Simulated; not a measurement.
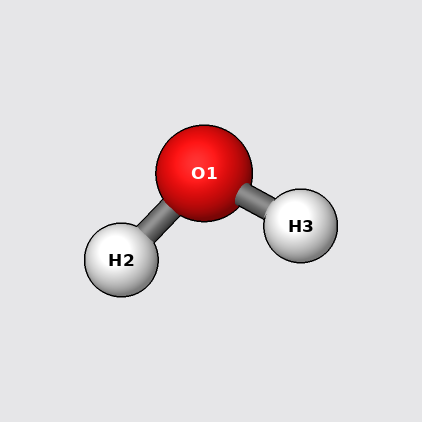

The questions are on Mulliken charges. Computed geometry: PBE0-D4/def2-TZVP optimisation. Properties computed with RKS PBE0-D4/def2-TZVP.

List the Mulliken charges.

```csv
atom,value (e)
O1,−0.65
H2,0.32
H3,0.32
```

Mulliken values depend strongly on the basis set and can even reverse the polarity of a bond.

Time and hardware: the PBE0-D4/def2-TZVP relaxation behind this (3 atoms in its input) took 0.65 s (wall time) on 4 threads of Arm Neoverse V1. The host was shared with other jobs. The program was a development build.
